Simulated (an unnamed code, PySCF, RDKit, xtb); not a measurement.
# Solving C2BeS2, step by step, part 2 of 2

Only the formula C2BeS2 is given. Aim: find the structure of lowest free energy at 200 K, then its properties.

xtb, the unnamed code and PySCF; isolated molecules.

**11. c843b at CCSD(T)/def2-TZVPP**

input.yaml reads:

```yaml
crystal:
  periodic: [false, false, false]
  atoms:
    - {symbol: C, position_ang: [0.000000, 0.000000, -0.202096]}
    - {symbol: C, position_ang: [0.000000, 0.000000, -1.461870]}
    - {symbol: Be, position_ang: [0.000000, 0.000000, 1.416779]}
    - {symbol: S, position_ang: [0.000000, 0.000000, 3.303538]}
    - {symbol: S, position_ang: [0.000000, 0.000000, -3.056351]}
basis:
  gaussian:
    orbitals: def2-TZVPP
scf:
  omitted_lower_state_checks: [cluster_reference]
total_charge: 0
magnetization:
  spin_polarized: true
  initial_magnetization: 2
correlation:
  method: ccsd_t
  frozen_orbitals: {C: 1, Be: 0, S: 5}
```

Launch:

```sh
$ dft run input.yaml --threads 2 --pin off --max-ram 4350MiB --events-out events.jsonl --progress --plain --runs-dir runs
```

What it wrote, cut to the lines that bear on the results:

```text
Warning: RAYON_NUM_THREADS=2 ignored (pool sized by the plan → 2); use --threads N
Functional definition: HF
  name "HF"
[...]
1027 factors; integrals over basis functions are off by at most 1.2e-3 eV
[...]
mean field -24094.66523653 eV, -885.4626154918 hartree, gradient 1.8e-6 eV, S^2 2.208435; 13 other end points of the search recorded, 0 dependent functions left out
12 core orbitals not correlated: weight in the atoms' cores, before any rotation towards them, 1.000 or more for the frozen orbitals, at most 0.000 for the correlated occupied ones
reference -24094.66523653 eV, -885.4626154918 hartree; 13, 11 occupied and 140, 142 virtual orbitals, 1027 factors
second order -16.85776295 eV of doubles, -0.00000000 eV of singles
cycle   1  -17.57897162 eV  change   -7.2e-1 eV  update   1.3e-1
[...]
cycle  14  -18.39559814 eV  change   -1.5e-5 eV  update   1.3e-5
perturbative correction -0.98710256 eV, -0.0362753500 hartree
Total energy: -24114.04793723 eV, -886.1749166044 hartree
Checks for a lower state left out: cluster_reference
```

Run time: 90 s. Hardware: 2 threads of Arm Neoverse N1, shared host; peak memory 1.7 GiB.

For c154 the log finds that unrestricted Hartree-Fock orbitals lie lower, a sign to watch the closed-shell reference there.

**12. The ranking**

Energies in kcal/mol from c154; G adds the thermal terms to the CCSD(T)/def2-TZVPP energy.

| label | SMILES | spin | PBE0-D3(BJ)/pcseg-1 | HF/def2-TZVPP | MP2/def2-TZVPP | CCSD(T)/def2-TZVPP | G | share at equilibrium | T1 |
| --- | --- | --- | --- | --- | --- | --- | --- | --- | --- |
| c154 | [S]1[C]2[C]3[S][Be]123 ‡ | singlet | 0.0 | 0.0 | 0.0 | 0.0 | 0.0 | 100.0 % | 0.016 |
| c332a | [C]1[Be]2[S][S][C]12 ‡ | singlet | 14.9 | 8.4 | 15.9 | 13.2 | 12.6 | < 0.1 % | 0.016 |
| c843b | [S][Be][C][C][S] ‡ | triplet | 9.6 | -24.6 | 32.9 | 16.6 | 15.1 | < 0.1 % | 0.031 |

‡ marks the bonded skeleton alone, with all bonds drawn single: no Lewis structure was assigned that passes a check against the bond lengths.

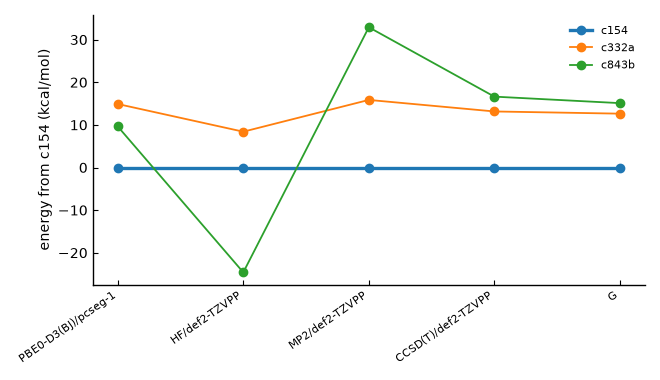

The finalists at each level, measured from c154.

Lowest found: c154, `[S]1[C]2[C]3[S][Be]123` ‡, a singlet of point group C2v. Bond lengths: C1–C2 1.242 Å, C1–Be3 1.768 Å, C2–Be3 1.768 Å, C1–S4 1.718 Å, Be3–S4 1.993 Å, C2–S5 1.718 Å, Be3–S5 1.993 Å. Some angles: C1–C2–Be3 69.4°, C1–C2–S5 139.2°, Be3–C2–S5 69.7°, C2–C1–Be3 69.4°, C2–C1–S4 139.2°, Be3–C1–S4 69.7°, C1–Be3–C2 41.1°, C1–Be3–S4 53.9°, C1–Be3–S5 95.1°, C2–Be3–S4 95.1°.

```xyz
5

C     0.6035    0.8634    0.9838
C     0.6514    1.0200   -0.2478
Be   -0.4830   -0.2704    0.1707
S    -0.1999   -0.1227    2.1380
S    -0.0518    0.3616   -1.6698
```

‡ marks the bonded skeleton alone, with all bonds drawn single: no Lewis structure was assigned that passes a check against the bond lengths.

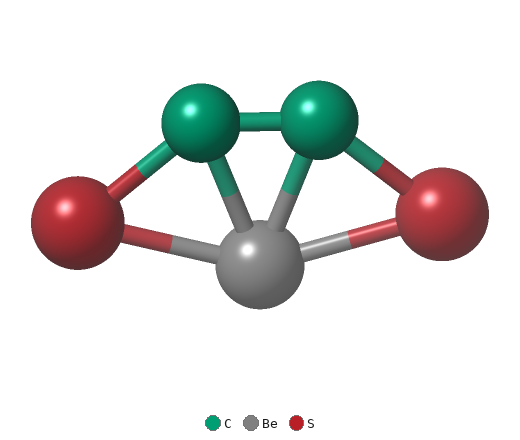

The lowest structure found, seen from a chosen angle (carbon teal, beryllium grey, sulfur red).

**13. Density, orbitals and dipole (PBE0/def2-TZVPD)**

input.yaml reads:

```yaml
crystal:
  periodic: [false, false, false]
  atoms:
    - {symbol: C, position_ang: [0.603519, 0.863405, 0.983779]}
    - {symbol: C, position_ang: [0.651368, 1.020014, -0.247822]}
    - {symbol: Be, position_ang: [-0.482956, -0.270357, 0.170657]}
    - {symbol: S, position_ang: [-0.199854, -0.122698, 2.137977]}
    - {symbol: S, position_ang: [-0.051797, 0.361636, -1.669780]}
basis:
  gaussian:
    orbitals: def2-TZVPD
total_charge: 0
hamiltonian:
  xc: pbe0
output: {forces: true, orbitals: {seedname: orbitals}}
```

Launch:

```sh
$ dft run input.yaml --threads 2 --pin off --max-ram 4350MiB --events-out events.jsonl --progress --plain --runs-dir runs
```

What it wrote, cut to the lines that bear on the results:

```text
Warning: RAYON_NUM_THREADS=2 ignored (pool sized by the plan → 2); use --threads N
[... 2 set-up lines as earlier in the session ...]
[...]
1135 factors; their error is unknown
[...]
mean field -24135.29427842 eV, -886.9557052419 hartree, gradient 7.2e-5 eV, S^2 0.000000; 0 other end points of the search recorded, 0 dependent functions left out
[...]
reference -24135.29432144 eV, -886.9557068229 hartree; 24, 24 occupied and 164, 164 virtual orbitals, 1135 factors
[...]
Atom 0 at     0.603519     0.863405     0.983779 Å, force    -0.133148    -0.146708    -0.007543 eV/Å
Atom 1 at     0.651368     1.020014    -0.247822 Å, force    -0.131333    -0.141992    -0.039496 eV/Å
Atom 2 at    -0.482956    -0.270357     0.170657 Å, force    -0.043610    -0.047595    -0.007924 eV/Å
Atom 3 at    -0.199854    -0.122698     2.137977 Å, force     0.163753     0.199684    -0.219534 eV/Å
Atom 4 at    -0.051797     0.361636    -1.669780 Å, force     0.144338     0.136611     0.274497 eV/Å
Dipole moment:    -0.176001    -0.192111    -0.031309 e Å
```

It took 8.7 s on 2 threads of Arm Neoverse N1, shared host.

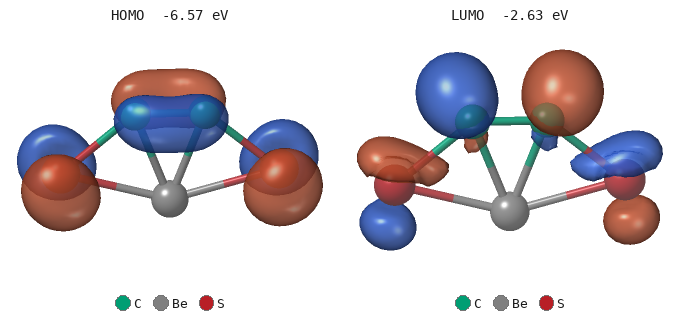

Frontier orbitals of this run, surfaces at ±0.2 Å^-3/2.

**14. Frequencies after a tight-binding relaxation (GFN2-xTB)**

start.xyz reads:

```xyz
5
c154
C      0.603519     0.863405     0.983779
C      0.651368     1.020014    -0.247822
Be    -0.482956    -0.270357     0.170657
S     -0.199854    -0.122698     2.137977
S     -0.051797     0.361636    -1.669780
```

Launch:

```sh
$ xtb start.xyz --gfn 2 --ohess tight
```

What it wrote, cut to the lines that bear on the results:

```text
[...]
         ::                     SUMMARY                     ::
         :::::::::::::::::::::::::::::::::::::::::::::::::::::
         :: total energy             -11.352002267731 Eh    ::
         :: gradient norm              0.000078749338 Eh/a0 ::
         :: HOMO-LUMO gap              2.018464864287 eV    ::
         ::.................................................::
         :: SCC energy               -11.496240174213 Eh    ::
         :: -> isotropic ES           -0.029706722484 Eh    ::
         :: -> anisotropic ES         -0.000402239350 Eh    ::
         :: -> anisotropic XC         -0.006529053677 Eh    ::
         :: -> dispersion             -0.004133372433 Eh    ::
         :: repulsion energy           0.144237906482 Eh    ::
         :: add. restraining           0.000000000000 Eh    ::
         :: total charge               0.000000000000 e     ::
         :::::::::::::::::::::::::::::::::::::::::::::::::::::
[...]
          | TOTAL ENERGY              -11.352002267207 Eh   |
          | TOTAL ENTHALPY            -11.332727970107 Eh   |
          | TOTAL FREE ENERGY         -11.368419919689 Eh   |
          | GRADIENT NORM               0.000079557690 Eh/α |
[...]
```

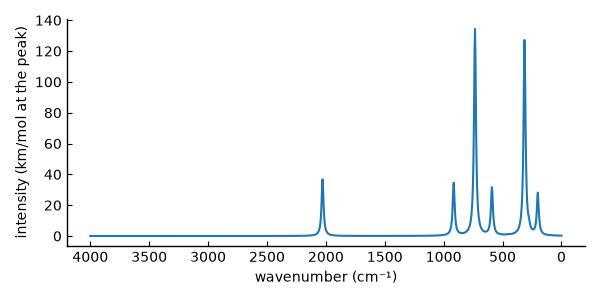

Harmonic infrared spectrum, unscaled, lines broadened by 10 cm⁻¹.

**15. Electronic excitations (TD-PBE0/def2-SVPD)**

An in-house driver calls PySCF's response routines at TD-PBE0/def2-SVPD; it has no typed input.

What it wrote:

```text
coarse grid: 6488 points
cycle   1  E = -886.4902349926  dE =  1.080e+00  |g| = 2.091e-01  |ddm| = 6.658e+00
cycle   2  E = -886.4983646875  dE = -8.130e-03  |g| = 1.352e-01  |ddm| = 1.311e+00
cycle   3  E = -886.5028442632  dE = -4.480e-03  |g| = 6.213e-02  |ddm| = 8.066e-01
cycle   4  E = -886.5039969779  dE = -1.153e-03  |g| = 1.872e-02  |ddm| = 2.997e-01
cycle   5  E = -886.5040977070  dE = -1.007e-04  |g| = 5.147e-03  |ddm| = 5.124e-02
cycle   6  E = -886.5041056698  dE = -7.963e-06  |g| = 1.312e-03  |ddm| = 2.024e-02
final grid: 56936 points
cycle   7  E = -886.5826688958  dE = -1.893e-05  |g| = 7.450e-03  |ddm| = 8.984e-02
cycle   8  E = -886.5826394931  dE =  2.940e-05  |g| = 1.229e-02  |ddm| = 4.826e-02
cycle   9  E = -886.5826841205  dE = -4.463e-05  |g| = 1.055e-03  |ddm| = 3.956e-02
cycle  10  E = -886.5826844897  dE = -3.692e-07  |g| = 1.151e-04  |ddm| = 5.677e-03
cycle  11  E = -886.5826844929  dE = -3.186e-09  |g| = 4.570e-05  |ddm| = 7.859e-04
cycle  12  E = -886.5826844930  dE = -1.321e-10  |g| = 4.262e-05  |ddm| = 1.639e-04
cycle  13  E = -886.5826844935  dE = -4.979e-10  |g| = 4.935e-06  |ddm| = 7.313e-05
converged SCF energy = -886.5826844935

Static polarisability (au): isotropic 72.149, principal 51.463 62.425 102.561

Singlet excitations
state   eV       nm        f      main configurations
  1   2.4007    516.5   0.00000   H->L 0.99
  2   3.8399    322.9   0.00981   H->L+1 0.97
  3   4.1943    295.6   0.02034   H-1->L 0.89, H->L+3 0.10
  4   4.5507    272.5   0.00706   H-2->L 0.96
  5   4.8814    254.0   0.00001   H->L+2 0.91
  6   5.8229    212.9   0.00000   H-2->L+1 0.94
  7   5.8304    212.7   0.11076   H-1->L+1 0.89
  8   5.8863    210.6   0.01222   H->L+4 0.88

Triplet excitations (Tamm-Dancoff, eV): 1.9173 2.9734 3.5733
```

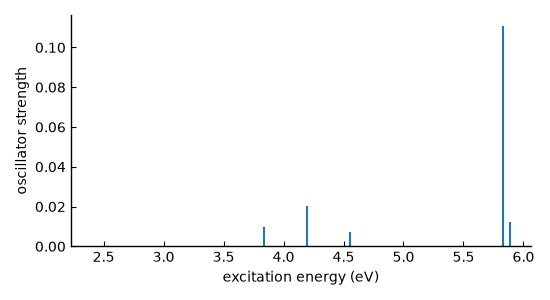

Vertical excitations as sticks.

The roots found:

| excited state | energy (eV) | strength |
| --- | --- | --- |
| 1 | 2.401 | 0.0000 |
| 2 | 3.840 | 0.0098 |
| 3 | 4.194 | 0.0203 |
| 4 | 4.551 | 0.0071 |
| 5 | 4.881 | 0.0000 |
| 6 | 5.823 | 0.0000 |
| 7 | 5.830 | 0.1108 |
| 8 | 5.886 | 0.0122 |

**16. NMR shieldings (GIAO PBE0/pcSseg-1)**

An in-house driver calls PySCF's response routines at GIAO PBE0/pcSseg-1; it has no typed input.

What it wrote:

```text
coarse grid: 6488 points
cycle   1  E = -886.8001052571  dE =  1.114e+00  |g| = 2.218e-01  |ddm| = 2.806e+00
cycle   2  E = -886.8077110157  dE = -7.606e-03  |g| = 1.474e-01  |ddm| = 4.129e-01
cycle   3  E = -886.8132282690  dE = -5.517e-03  |g| = 6.171e-02  |ddm| = 2.147e-01
cycle   4  E = -886.8142904533  dE = -1.062e-03  |g| = 2.041e-02  |ddm| = 8.548e-02
cycle   5  E = -886.8143996342  dE = -1.092e-04  |g| = 5.453e-03  |ddm| = 2.899e-02
cycle   6  E = -886.8144072896  dE = -7.655e-06  |g| = 1.430e-03  |ddm| = 8.919e-03
final grid: 56936 points
cycle   7  E = -886.8384993729  dE = -2.319e-05  |g| = 6.913e-03  |ddm| = 2.390e-02
cycle   8  E = -886.8384772354  dE =  2.214e-05  |g| = 1.115e-02  |ddm| = 1.740e-02
cycle   9  E = -886.8385111211  dE = -3.389e-05  |g| = 9.544e-04  |ddm| = 1.220e-02
cycle  10  E = -886.8385113710  dE = -2.499e-07  |g| = 2.848e-04  |ddm| = 1.364e-03
cycle  11  E = -886.8385113835  dE = -1.252e-08  |g| = 1.854e-04  |ddm| = 3.748e-04
cycle  12  E = -886.8385113926  dE = -9.074e-09  |g| = 2.033e-05  |ddm| = 1.630e-04
cycle  13  E = -886.8385113927  dE = -1.000e-10  |g| = 7.527e-06  |ddm| = 3.104e-05
converged SCF energy = -886.8385113927

GIAO shielding tensors (ppm)
atom      isotropic    diamagn.    paramagn.     s11        s22        s33       span
  0 C       53.106     275.432    -222.325   -104.262    -21.221    284.802    389.065
  1 C       53.102     274.769    -221.667   -104.248    -21.258    284.813    389.061
  2 Be     112.749     146.901     -34.152     80.292    120.021    137.936     57.643
  3 S      487.877    1056.503    -568.626    246.039    476.515    741.076    495.036
  4 S      487.903    1056.553    -568.650    246.131    476.539    741.038    494.907
```

Isotropic shieldings (absolute, not shifts):

| atoms | shielding (ppm) |
| --- | --- |
| C1 | 53.1 |
| C2 | 53.1 |
| Be3 | 112.7 |
| S4 | 487.9 |
| S5 | 487.9 |

**17. The cation at the same geometry (PBE0/def2-TZVPD)**

Changes to input.yaml since step 13:

```diff
@@ -9,7 +9,5 @@
 basis:
-  gaussian:
-    orbitals: def2-TZVPD
-total_charge: 0
-hamiltonian:
-  xc: pbe0
-output: {forces: true, orbitals: {seedname: orbitals}}
+  gaussian: {orbitals: def2-TZVPD}
+total_charge: 1
+magnetization: {spin_polarized: true, initial_magnetization: 1}
+hamiltonian: {xc: {name: PBE0}}
```

Launch:

```sh
$ dft run input.yaml --threads 2 --pin off --max-ram 4350MiB --events-out events.jsonl --progress --plain --runs-dir runs
```

What it wrote, cut to the lines that bear on the results:

```text
Warning: RAYON_NUM_THREADS=2 ignored (pool sized by the plan → 2); use --threads N
[... 2 set-up lines as earlier in the session ...]
[...]
1135 factors; their error is unknown
[...]
mean field -24126.72595576 eV, -886.6408251918 hartree, gradient 5.1e-5 eV, S^2 0.759891; 2 other end points of the search recorded, 0 dependent functions left out
reference -24126.72599113 eV, -886.6408264918 hartree; 24, 23 occupied and 164, 165 virtual orbitals, 1135 factors
Total energy: -24126.72599113 eV, -886.6408264918 hartree
```

Wall time 15 s (2 threads of Arm Neoverse N1, shared host); peak memory 0.56 GiB.

Difference from the parent: 8.57 eV.

**18. The anion at the same geometry (PBE0/def2-TZVPD)**

Changes to input.yaml since step 17:

```diff
@@ -9,5 +9,11 @@
 basis:
-  gaussian: {orbitals: def2-TZVPD}
-total_charge: 1
-magnetization: {spin_polarized: true, initial_magnetization: 1}
-hamiltonian: {xc: {name: PBE0}}
+  gaussian:
+    orbitals: def2-TZVPD
+total_charge: -1
+magnetization:
+  spin_polarized: true
+  initial_magnetization: 1
+hamiltonian:
+  xc: {name: PBE0}
+scf:
+  lower_state_search: off
```

Launch:

```sh
$ dft run input.yaml --threads 2 --pin off --max-ram 4350MiB --events-out events.jsonl --progress --plain --runs-dir runs
```

What it wrote, cut to the lines that bear on the results:

```text
Warning: RAYON_NUM_THREADS=2 ignored (pool sized by the plan → 2); use --threads N
[... 2 set-up lines as earlier in the session ...]
[...]
1135 factors; their error is unknown
[...]
mean field -24136.11570698 eV, -886.9858921848 hartree, gradient 5.6e-6 eV, S^2 0.763961; 0 other end points of the search recorded, 0 dependent functions left out
reference -24136.11574254 eV, -886.9858934916 hartree; 25, 24 occupied and 163, 164 virtual orbitals, 1135 factors
Total energy: -24136.11574254 eV, -886.9858934916 hartree
Checks for a lower state left out: stability, starts, cluster_reference, orbital_swaps, neighbouring_geometries, increment
```

Wall time 7.8 s (2 threads of Arm Neoverse N1, shared host); peak memory 0.5 GiB.

Parent less the species with the added electron: 0.82 eV.

**19. The triplet at the same geometry (PBE0/def2-TZVPD)**

Changes to input.yaml since step 18:

```diff
@@ -11,9 +11,7 @@
     orbitals: def2-TZVPD
-total_charge: -1
 magnetization:
   spin_polarized: true
-  initial_magnetization: 1
+  initial_magnetization: 2
+total_charge: 0
 hamiltonian:
-  xc: {name: PBE0}
-scf:
-  lower_state_search: off
+  xc: pbe0
```

Launch:

```sh
$ dft run input.yaml --threads 2 --pin off --max-ram 4350MiB --events-out events.jsonl --progress --plain --runs-dir runs
```

What it wrote, cut to the lines that bear on the results:

```text
Warning: RAYON_NUM_THREADS=2 ignored (pool sized by the plan → 2); use --threads N
[... 2 set-up lines as earlier in the session ...]
[...]
1135 factors; their error is unknown
[...]
mean field -24133.38649758 eV, -886.8855955891 hartree, gradient 1.8e-5 eV, S^2 2.023323; 2 other end points of the search recorded, 0 dependent functions left out
reference -24133.38654579 eV, -886.8855973608 hartree; 25, 23 occupied and 163, 165 virtual orbitals, 1135 factors
Total energy: -24133.38654579 eV, -886.8855973608 hartree
```

Run time: 17 s. Hardware: 2 threads of Arm Neoverse N1, shared host; peak memory 0.56 GiB.

It lies 1.91 eV above the singlet.

**20. Stability of the closed-shell solution (PBE0/def2-SVP)**

input.py reads:

```python
from pyscf import gto, dft

mol = gto.M(
    atom='''
C    0.603519   0.863405   0.983779
C    0.651368   1.020014  -0.247822
Be  -0.482956  -0.270357   0.170657
S   -0.199854  -0.122698   2.137977
S   -0.051797   0.361636  -1.669780
''',
    verbose=3,
    basis='def2-svp',
    charge=0,
    spin=0,
    max_memory=3100,
)

ks = dft.RKS(mol)
ks.xc = 'pbe0'
ks = ks.density_fit(auxbasis='def2-universal-jkfit')
ks.grids.level = 3
ks.max_cycle = 100
ks.kernel()
if not ks.converged:
    ks = ks.newton().run(ks.mo_coeff, ks.mo_occ)

e_final = ks.e_tot
print('Final energy', e_final)
mo_i, mo_e, stable_i, stable_e = ks.stability(internal=True, external=True, return_status=True)
print('stable: internal', stable_i, 'external', stable_e)
```

Launch:

```sh
$ OMP_NUM_THREADS=2 python input.py
```

What it wrote:

```text
converged SCF energy = -886.568753417308
Final energy -886.5687534173076
<class 'pyscf.df.df_jk.DFRKS'> wavefunction is stable in the internal stability analysis
<class 'pyscf.df.df_jk.DFRKS'> wavefunction is stable in the real -> complex stability analysis
<class 'pyscf.df.df_jk.DFRKS'> wavefunction is stable in the RHF/RKS -> UHF/UKS stability analysis
stable: internal True external True
```

**21. Outcome**

What follows sums up all 2 parts.

| quantity | value |
| --- | --- |
| lowest structure found | [S]1[C]2[C]3[S][Be]123 ‡, singlet, C2v |
| next finalist | [C]1[Be]2[S][S][C]12 ‡, singlet, 12.6 kcal/mol higher in G |
| share at equilibrium, among the finalists | 100.0 % |
| funnel | 35 starts, 20 minima at GFN2-xTB, 12 screening runs, 1 rescued, 6 relaxed, 3 ranked |
| harmonic wavenumbers, lowest and highest (PBE0-D3(BJ)/pcseg-1) | 209 and 2036 cm⁻¹ |
| rotational constants, same geometry | 0.6065, 0.06858, 0.06162 cm⁻¹ |
| dipole moment (PBE0/def2-TZVPD) | 1.26 D |
| HOMO energy (PBE0/def2-TZVPD) | -6.57 eV |
| LUMO energy (PBE0/def2-TZVPD) | -2.63 eV |
| HOMO–LUMO gap (PBE0/def2-TZVPD) | 3.94 eV |
| lowest excitation (TD-PBE0/def2-SVPD) | 2.40 eV (f = 0.000) |
| strongest of the states computed, same level | 5.83 eV (f = 0.111) |
| lowest triplet excitation, same level, Tamm-Dancoff | 1.92 eV |
| vertical ionisation energy | 8.57 eV |
| vertical electron affinity | 0.82 eV |
| vertical triplet less singlet | +1.91 eV |

The lowest structure found is `[S]1[C]2[C]3[S][Be]123` ‡. The margin of 12.6 kcal/mol over the next finalist is beyond the usual error of the last level; it says nothing of structures that weren't ranked. PBE0-D3(BJ)/pcseg-1 and MP2/def2-TZVPP already put its bonding pattern lowest among the structures in one piece; HF/def2-TZVPP favours the triplet [S][Be][C][C][S] ‡. Lowest found is not proven lowest: the search is finite, and each finalist counts with one conformer. The lowest isomer need not be the one that is made and kept in a bottle, which depends on barriers.

‡ marks the bonded skeleton alone, with all bonds drawn single: no Lewis structure was assigned that passes a check against the bond lengths.
